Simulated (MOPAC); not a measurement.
## Property calculation of CH5F2NOSn

The run: property calculation of CH5F2NOSn. Method and program: PM6-DH2, closed shell, dispersion DH2, COSMO solvent thf (MOPAC 23.2.5).

The geometry: force field.

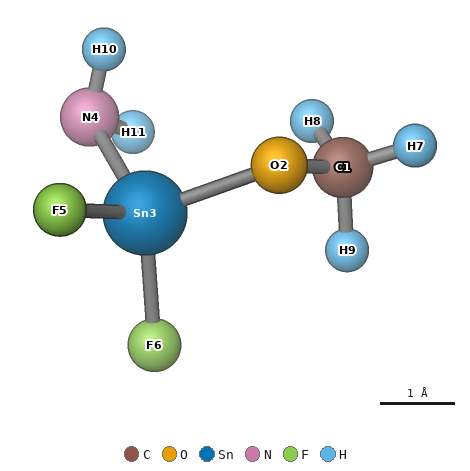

Figure 1. The structure as given in the input (ball-and-stick view, seen at a tilt; atoms are numbered from 1 in the order of the input). Sticks mark near contacts. Bond lengths as drawn: C–H 1.07 to 1.18 Å, C–O 1.41 Å, F–Sn 1.92 to 1.95 Å, H–N 0.98 to 1.11 Å, N–Sn 2.03 Å and O–Sn 2.02 Å.

The input (run.mop):
```
PM6-DH2 1SCF EPS=7.43 BONDS DENSITY AUX(PRECISION=6) T=10M THREADS=1
PM6-DH2 properties

C   0.33050 1 -0.95260 1  1.40350 1
O   1.03160 1  0.19330 1  0.96970 1
Sn -0.07610 1  1.17390 1 -0.40580 1
N  -0.28700 1 -0.03190 1 -2.02940 1
F   0.92010 1  2.75770 1 -0.96960 1
F  -1.75320 1  1.70300 1  0.37300 1
H   0.88550 1 -1.45670 1  2.16630 1
H   0.13210 1 -1.58580 1  0.53860 1
H  -0.67220 1 -0.56440 1  1.89350 1
H   0.55960 1 -0.48350 1 -2.22920 1
H  -1.00540 1 -0.81000 1 -1.69000 1
```

File mol.xyz:
```
11
PM6-DH2 properties
C      0.330500    -0.952600     1.403500
O      1.031600     0.193300     0.969700
Sn    -0.076100     1.173900    -0.405800
N     -0.287000    -0.031900    -2.029400
F      0.920100     2.757700    -0.969600
F     -1.753200     1.703000     0.373000
H      0.885500    -1.456700     2.166300
H      0.132100    -1.585800     0.538600
H     -0.672200    -0.564400     1.893500
H      0.559600    -0.483500    -2.229200
H     -1.005400    -0.810000    -1.690000
```

Hardware: 1 thread of Arm Neoverse N1, 54 GiB of memory available, shared host.

Launched with:
```bash
obabel mol.xyz -omop -xk "PM6-DH2 1SCF EPS=7.43 BONDS DENSITY AUX(PRECISION=6) T=10M THREADS=1" -O run.mop
mopac run.mop
```

The program's output:
```
MOPAC v23.2.5
PM6-DH2 CALCULATION RESULTS

 *  PM6-DH2    - CORRECT DISPERSION AND HYDROGEN BOND TERMS USING PM6-DH2
 *  EPS=7.43   - USE COSMO IMPLICIT SOLVATION MODEL
 *  1SCF       - DO 1 SCF AND THEN STOP
 *  THREADS=1  - MULTI-THREADING NOT USED
 *  AUX        - OUTPUT AUXILIARY INFORMATION
 *  DENSITY    - FINAL DENSITY MATRIX TO BE PRINTED
 *  BONDS      - FINAL BOND-ORDER MATRIX TO BE PRINTED
PM6-DH2 1SCF EPS=7.43 BONDS DENSITY AUX(PRECISION=6) T=10M THREADS=1
 PM6-DH2 properties

   ATOM   CHEMICAL          X               Y               Z
  NUMBER   SYMBOL      (ANGSTROMS)     (ANGSTROMS)     (ANGSTROMS)

     1       C          0.33050000  *  -0.95260000  *   1.40350000  *
     2       O          1.03160000  *   0.19330000  *   0.96970000  *
     3      Sn         -0.07610000  *   1.17390000  *  -0.40580000  *
     4       N         -0.28700000  *  -0.03190000  *  -2.02940000  *
     5       F          0.92010000  *   2.75770000  *  -0.96960000  *
     6       F         -1.75320000  *   1.70300000  *   0.37300000  *
     7       H          0.88550000  *  -1.45670000  *   2.16630000  *
     8       H          0.13210000  *  -1.58580000  *   0.53860000  *
     9       H         -0.67220000  *  -0.56440000  *   1.89350000  *
    10       H          0.55960000  *  -0.48350000  *  -2.22920000  *
    11       H         -1.00540000  *  -0.81000000  *  -1.69000000  *

          CARTESIAN COORDINATES

    NO.       ATOM           X           Y           Z

     1         C          0.3305     -0.9526      1.4035
     2         O          1.0316      0.1933      0.9697
     3        Sn         -0.0761      1.1739     -0.4058
     4         N         -0.2870     -0.0319     -2.0294
     5         F          0.9201      2.7577     -0.9696
     6         F         -1.7532      1.7030      0.3730
     7         H          0.8855     -1.4567      2.1663
     8         H          0.1321     -1.5858      0.5386
     9         H         -0.6722     -0.5644      1.8935
    10         H          0.5596     -0.4835     -2.2292
    11         H         -1.0054     -0.8100     -1.6900

           Empirical Formula: C H5 N O Sn F2  =    11 atoms

      MOLECULAR POINT GROUP   :   C1

      RHF CALCULATION, NO. OF DOUBLY OCCUPIED LEVELS = 19

          *********************************************
          *                                           *
          *                 WARNING                   *
          *                                           *
          *********************************************

          Dispersion parameters missing for Tin

          *********************************************
          *                                           *
          *              END OF WARNING               *
          *                                           *
          *********************************************

 -------------------------------------------------------------------------------
 PM6-DH2 1SCF EPS=7.43 BONDS DENSITY AUX(PRECISION=6) T=10M THREADS=1
 PM6-DH2 properties

     1SCF WAS SPECIFIED, SO BFGS WAS NOT USED
     SCF FIELD WAS ACHIEVED

                              PM6-DH2 CALCULATION

          FINAL HEAT OF FORMATION =       -162.86633 KCAL/MOL =    -681.43272 KJ/MOL
          VAN DER WAALS AREA      =        138.86 SQUARE ANGSTROMS

          DIELECTRIC ENERGY       =         -0.71223 EV
          COSMO AREA              =        138.86 SQUARE ANGSTROMS
          COSMO VOLUME            =        132.07 CUBIC ANGSTROMS

          IONIZATION POTENTIAL    =         10.726852 EV
          HOMO LUMO ENERGIES (EV) =        -10.727 -1.391
          NO. OF FILLED LEVELS    =         19
          MOLECULAR WEIGHT        =        203.7434         POINT GROUP:  C1

          MOLECULAR DIMENSIONS (Angstroms)

            Atom       Atom       Distance
            H     7    F     5     5.25321
            H    10    F     6     4.10693
            H    11    O     2     3.22685

          SCF CALCULATIONS        =          2

          WALL-CLOCK TIME         =      0.016 SECONDS
          COMPUTATION TIME        =      0.018 SECONDS

   ATOM   CHEMICAL          X               Y               Z
  NUMBER   SYMBOL      (ANGSTROMS)     (ANGSTROMS)     (ANGSTROMS)

     1       C          0.33050000  *  -0.95260000  *   1.40350000  *
     2       O          1.03160000  *   0.19330000  *   0.96970000  *
     3      Sn         -0.07610000  *   1.17390000  *  -0.40580000  *
     4       N         -0.28700000  *  -0.03190000  *  -2.02940000  *
     5       F          0.92010000  *   2.75770000  *  -0.96960000  *
     6       F         -1.75320000  *   1.70300000  *   0.37300000  *
     7       H          0.88550000  *  -1.45670000  *   2.16630000  *
     8       H          0.13210000  *  -1.58580000  *   0.53860000  *
     9       H         -0.67220000  *  -0.56440000  *   1.89350000  *
    10       H          0.55960000  *  -0.48350000  *  -2.22920000  *
    11       H         -1.00540000  *  -0.81000000  *  -1.69000000  *

                             CARTESIAN COORDINATES

   1    C        0.330500000    -0.952600000     1.403500000
   2    O        1.031600000     0.193300000     0.969700000
   3   Sn       -0.076100000     1.173900000    -0.405800000
   4    N       -0.287000000    -0.031900000    -2.029400000
   5    F        0.920100000     2.757700000    -0.969600000
   6    F       -1.753200000     1.703000000     0.373000000
   7    H        0.885500000    -1.456700000     2.166300000
   8    H        0.132100000    -1.585800000     0.538600000
   9    H       -0.672200000    -0.564400000     1.893500000
  10    H        0.559600000    -0.483500000    -2.229200000
  11    H       -1.005400000    -0.810000000    -1.690000000

           Empirical Formula: C H5 N O Sn F2  =    11 atoms

      MOLECULAR POINT GROUP   :   C1

                  EIGENVALUES
 -38.49004 -38.17257 -30.05033 -28.84288 -23.78602 -17.81157 -16.63491 -16.04838
 -15.75439 -15.58528 -15.25705 -15.06055 -15.01760 -14.84984 -14.16181 -13.61889
 -12.01286 -10.91351 -10.72685  -1.39090   1.87173   2.25100   2.42562   3.50858
   4.70600   4.84098   5.28358   5.90673   6.37689

              NET ATOMIC CHARGES AND DIPOLE CONTRIBUTIONS

  ATOM NO.   TYPE          CHARGE      No. of ELECS.   s-Pop       p-Pop
    1          C          -0.179289        4.1793     1.09656     3.08272
    2          O          -0.759490        6.7595     1.84995     4.90954
    3         Sn           1.985327        2.0147     0.90612     1.10855
    4          N          -0.848872        5.8489     1.67933     4.16954
    5          F          -0.577238        7.5772     1.97655     5.60068
    6          F          -0.573261        7.5733     1.97442     5.59884
    7          H           0.157887        0.8421     0.84211
    8          H           0.127897        0.8721     0.87210
    9          H           0.147184        0.8528     0.85282
   10          H           0.251310        0.7487     0.74869
   11          H           0.268545        0.7315     0.73146
 DIPOLE           X         Y         Z       TOTAL
 POINT-CHG.    -1.671    -5.002    -0.238     5.279
 HYBRID         0.399    -0.100     0.728     0.836
 SUM           -1.271    -5.102     0.489     5.281

                     DENSITY MATRIX IS

               S  C  1   PX  C  1   PY  C  1   PZ  C  1    S  O  2   PX  O  2
 ------------------------------------------------------------------------------
  S  C    1   1.096565
 PX  C    1  -0.073071   1.065783
 PY  C    1  -0.101084  -0.161802   0.908115
 PZ  C    1   0.038880   0.067999   0.077061   1.108826
  S  O    2   0.090067   0.169983   0.262483  -0.096910   1.849954
 PX  O    2  -0.190803  -0.155928  -0.400747   0.147295   0.214523   1.637929
 PY  O    2  -0.317808  -0.362144  -0.483082   0.224641   0.125324  -0.166870
 PZ  O    2   0.122918   0.113067   0.200798   0.025033   0.030165  -0.055790
  S Sn    3   0.022268   0.006566  -0.008174   0.013149   0.100973  -0.296283
 PX Sn    3  -0.007126   0.001064  -0.052283   0.026543   0.177927  -0.080191
 PY Sn    3  -0.051482   0.018898  -0.025978   0.037427  -0.114808   0.158452
 PZ Sn    3   0.037728  -0.027249  -0.003879   0.007669   0.197431  -0.321091
  S  N    4  -0.007403  -0.004130  -0.000907   0.009279   0.014667   0.003488
 PX  N    4   0.001223   0.004624   0.013037  -0.003934  -0.023139   0.036661
 PY  N    4   0.006801  -0.008047  -0.004558  -0.008722   0.013418   0.011891
 PZ  N    4  -0.020165   0.013816   0.027675   0.006591  -0.040878   0.127908
  S  F    5   0.005743  -0.002169   0.006598  -0.005578   0.000347  -0.002265
 PX  F    5  -0.011275   0.001041  -0.014490   0.012339  -0.005118  -0.017635
 PY  F    5  -0.018531  -0.004115  -0.034715   0.020910   0.027238  -0.053013
 PZ  F    5   0.006672   0.005939   0.016428  -0.011214  -0.024853   0.045079
  S  F    6  -0.003462   0.001352  -0.004135  -0.000462   0.006056   0.019341
 PX  F    6  -0.011048   0.011267   0.001953  -0.010725  -0.014121   0.120014
 PY  F    6   0.011507  -0.007108   0.004042  -0.000054   0.008994  -0.046760
 PZ  F    6   0.002797   0.003967   0.006061  -0.000397  -0.020662  -0.020336
  S  H    7   0.534035   0.467000  -0.363190   0.573225   0.000062  -0.023259
  S  H    8   0.531921  -0.140894  -0.465893  -0.671174   0.019874   0.022390
  S  H    9   0.488754  -0.723016   0.301318   0.333766   0.018936   0.095825
  S  H   10   0.002623   0.002641   0.004250  -0.004003  -0.011732  -0.000710
  S  H   11  -0.002137   0.000096  -0.003637  -0.002878  -0.003301   0.003801

              PY  O  2   PZ  O  2    S Sn  3   PX Sn  3   PY Sn  3   PZ Sn  3
 ------------------------------------------------------------------------------
 PY  O    2   1.504076
 PZ  O    2   0.235353   1.767531
  S Sn    3   0.197448  -0.284559   0.906121
 PX Sn    3   0.137830  -0.266683   0.009889   0.332445
 PY Sn    3  -0.004128   0.235629  -0.073132  -0.010330   0.381066
 PZ Sn    3   0.241394  -0.175162  -0.037841   0.011687   0.027322   0.395041
  S  N    4   0.015999   0.032464   0.146957  -0.054452  -0.133399  -0.265153
 PX  N    4  -0.010856   0.052234   0.108767   0.117418  -0.074643  -0.068561
 PY  N    4   0.004499   0.030568   0.267469  -0.052195  -0.066517  -0.320032
 PZ  N    4  -0.026161   0.149753   0.506451  -0.058545  -0.383185  -0.312034
  S  F    5  -0.009911   0.004124   0.065897   0.092699   0.148347  -0.050424
 PX  F    5   0.022468  -0.008923  -0.230559  -0.043004  -0.311799   0.092082
 PY  F    5   0.047547  -0.065573  -0.345756  -0.292144  -0.355087   0.143852
 PZ  F    5  -0.036258   0.032624   0.139366   0.105673   0.176305   0.081045
  S  F    6  -0.009216  -0.008418   0.070494  -0.165055   0.052606   0.075787
 PX  F    6  -0.064769   0.034858   0.394712  -0.401113   0.192416   0.258996
 PY  F    6   0.015952  -0.023019  -0.108937   0.171989   0.085867  -0.083831
 PZ  F    6   0.006911   0.010047  -0.175277   0.253226  -0.091539   0.020078
  S  H    7   0.013805  -0.028053   0.061522   0.048140  -0.014009   0.044876
  S  H    8   0.059000   0.083601   0.003913  -0.007064  -0.029743   0.014666
  S  H    9  -0.033997  -0.043987  -0.001239  -0.009611  -0.029173   0.015971
  S  H   10  -0.006600  -0.001473  -0.020114   0.075430  -0.017178   0.019615
  S  H   11  -0.001744  -0.010642  -0.009967  -0.049846  -0.054967   0.047341

               S  N  4   PX  N  4   PY  N  4   PZ  N  4    S  F  5   PX  F  5
 ------------------------------------------------------------------------------
  S  N    4   1.679330
 PX  N    4  -0.123540   1.285329
 PY  N    4   0.224685  -0.063583   1.383932
 PZ  N    4  -0.200295   0.128187  -0.116790   1.500281
  S  F    5  -0.002185  -0.007930  -0.015213  -0.001151   1.976555
 PX  F    5   0.025042   0.015882   0.051042   0.050366   0.045640   1.890104
 PY  F    5   0.042106   0.044855   0.075765   0.099828   0.071267  -0.150516
 PZ  F    5   0.013256  -0.008167  -0.005715  -0.001979  -0.026695   0.058170
  S  F    6   0.001619   0.009919  -0.003932  -0.009851   0.002858   0.015105
 PX  F    6  -0.015066   0.002777  -0.041207  -0.100413  -0.008961   0.089169
 PY  F    6   0.018780   0.002229   0.015739   0.063868  -0.013547   0.002975
 PZ  F    6   0.035223  -0.000012   0.043120   0.074402   0.004540  -0.046768
  S  H    7   0.000470  -0.008771  -0.004942  -0.016539  -0.003788   0.009103
  S  H    8  -0.000802   0.004162  -0.000344   0.012088   0.003103  -0.005388
  S  H    9  -0.000292   0.000691   0.000708   0.000344   0.003505  -0.007353
  S  H   10   0.421671   0.745588  -0.419584  -0.129816  -0.000288  -0.014650
  S  H   11   0.368887  -0.532471  -0.642908   0.288601   0.010896  -0.026442

              PY  F  5   PZ  F  5    S  F  6   PX  F  6   PY  F  6   PZ  F  6
 ------------------------------------------------------------------------------
 PY  F    5   1.756465
 PZ  F    5   0.089880   1.954113
  S  F    6  -0.003547  -0.007132   1.974417
 PX  F    6   0.066662  -0.054565  -0.080997   1.707096
 PY  F    6   0.021588  -0.002683   0.024633   0.082499   1.962531
 PZ  F    6  -0.030128   0.013244   0.037392   0.127867  -0.037443   1.929217
  S  H    7   0.022550  -0.012348   0.000026  -0.012249   0.002054  -0.000611
  S  H    8  -0.007876   0.002040  -0.000535  -0.001043   0.001814  -0.000250
  S  H    9  -0.009448   0.004049   0.001385   0.008806  -0.004007  -0.000025
  S  H   10  -0.010257  -0.003042   0.009458   0.037593  -0.014973  -0.027615
  S  H   11  -0.045502   0.008656  -0.004464  -0.003988   0.004714  -0.006275

               S  H  7    S  H  8    S  H  9    S  H 10    S  H 11
 ------------------------------------------------------------------
  S  H    7   0.842113
  S  H    8   0.003484   0.872103
  S  H    9   0.012604  -0.015908   0.852816
  S  H   10  -0.001594   0.006063  -0.000113   0.748690
  S  H   11   0.001459   0.014619   0.000250  -0.019193   0.731455

          ATOMIC ORBITAL ELECTRON POPULATIONS

     Atom    s        px        py        pz
    1  C   1.09656   1.06578   0.90812   1.10883
    2  O   1.84995   1.63793   1.50408   1.76753
    3 Sn   0.90612   0.33244   0.38107   0.39504
    4  N   1.67933   1.28533   1.38393   1.50028
    5  F   1.97655   1.89010   1.75647   1.95411
    6  F   1.97442   1.70710   1.96253   1.92922
    7  H   0.84211
    8  H   0.87210
    9  H   0.85282
   10  H   0.74869
   11  H   0.73146

          BONDING CONTRIBUTION OF EACH M.O.

  0.1265  0.1141  1.3423  1.3227  1.3668  1.5277  1.8211  1.3193  1.1761  1.3651
  0.3404  0.4082  0.1610  0.2429  0.9261  1.2463  1.2295  0.7155  0.5800 -2.2970
 -1.3493 -1.1325 -1.3289 -1.6737 -1.9613 -1.8060 -1.9760 -1.9524 -1.8548

            (VALENCIES)   BOND ORDERS

     1  C     (3.858)     8  H 0.970     7  H 0.964     9  H 0.964     2  O 0.943     3 Sn 0.012

     2  O     (1.729)     1  C 0.943     3 Sn 0.671     4  N 0.049     6  F 0.025     5  F 0.016     9  H 0.013
                          8  H 0.011

     3 Sn     (2.781)     4  N 0.834     2  O 0.671     6  F 0.621     5  F 0.618     1  C 0.012

     4  N     (2.779)    10  H 0.927    11  H 0.916     3 Sn 0.834     2  O 0.049     5  F 0.026     6  F 0.026

     5  F     (0.687)     3 Sn 0.618     4  N 0.026     6  F 0.020     2  O 0.016

     6  F     (0.694)     3 Sn 0.621     4  N 0.026     2  O 0.025     5  F 0.020

     7  H     (0.975)     1  C 0.964

     8  H     (0.984)     1  C 0.970     2  O 0.011

     9  H     (0.978)     1  C 0.964     2  O 0.013

    10  H     (0.937)     4  N 0.927

    11  H     (0.928)     4  N 0.916

 *                    *
 * JOB ENDED NORMALLY *
 *                    *

 TOTAL JOB TIME:             0.02 SECONDS

 == MOPAC DONE ==
```

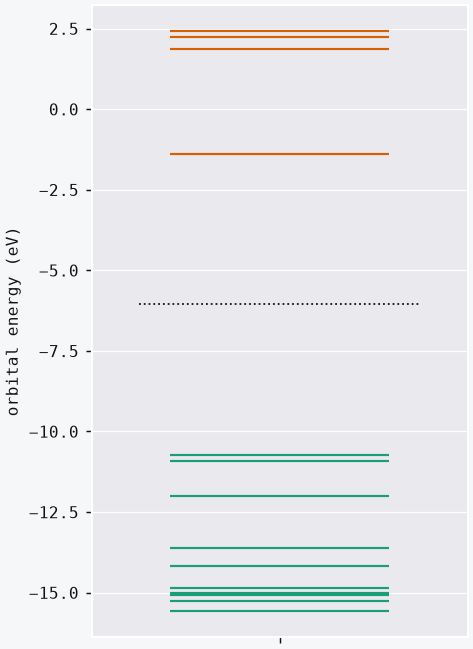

Figure 2. Orbital energies near the frontier; the dotted line parts filled from empty levels, and levels within 0.02 eV of each other stand side by side. Highest filled −10.73 eV, lowest empty −1.39 eV, 9.34 eV apart.

Summary:

```json
{"quantity": "outcome", "value": "converged"}
{"quantity": "heat of formation", "value": "−162.87 kcal/mol"}
{"quantity": "basis functions", "value": "29"}
{"quantity": "HOMO", "value": "−10.73 eV"}
{"quantity": "LUMO", "value": "−1.39 eV"}
{"quantity": "dipole moment", "value": "5.28 D"}
{"quantity": "peak memory", "value": "0.076 GiB"}
```

Remarks:

MOPAC's energies along a path are heats of formation.
